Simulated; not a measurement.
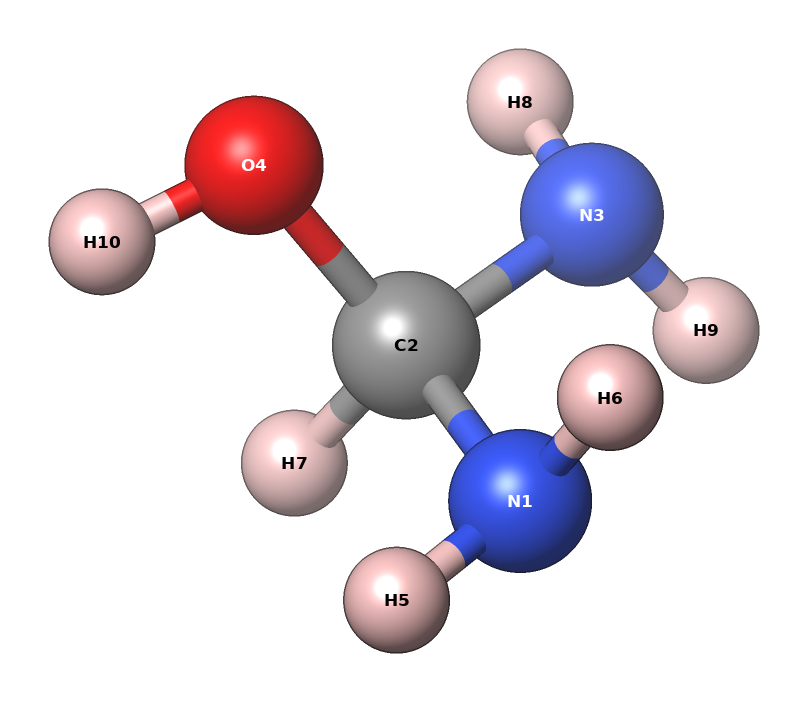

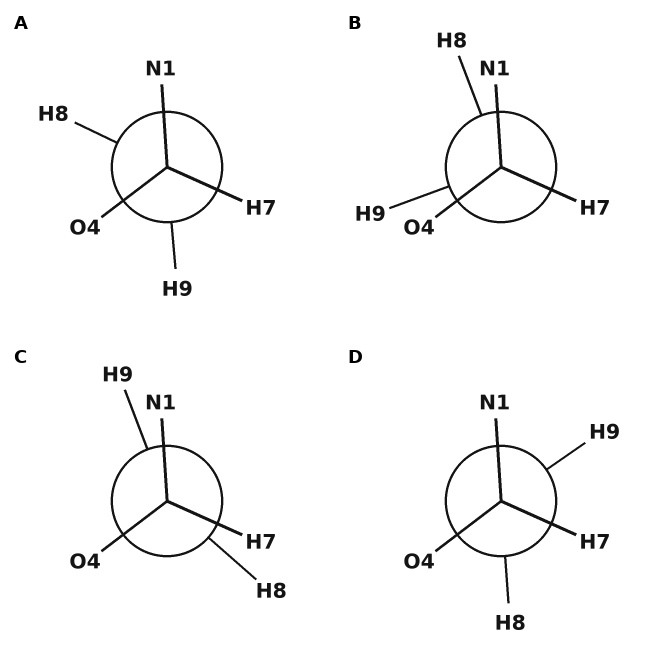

Atoms fade into the background with distance from the viewer. Bonds that would overlap in a projection are set slightly apart. Computed geometry: PBE-D4/def2-SVP optimisation. No frequency run is at hand to confirm it as a minimum.

Which Newman projection shows the view along C2–N3, with C2 in front?

D. The torsion angle O4–C2–N3–H8 is −57°, synclinal (gauche).

Run time: the calculation behind this (10 atoms in its input) took 8.5 s (wall time) on 2 threads of AMD EPYC 9B14. The host was shared, so the time is rough. The program was a development build.
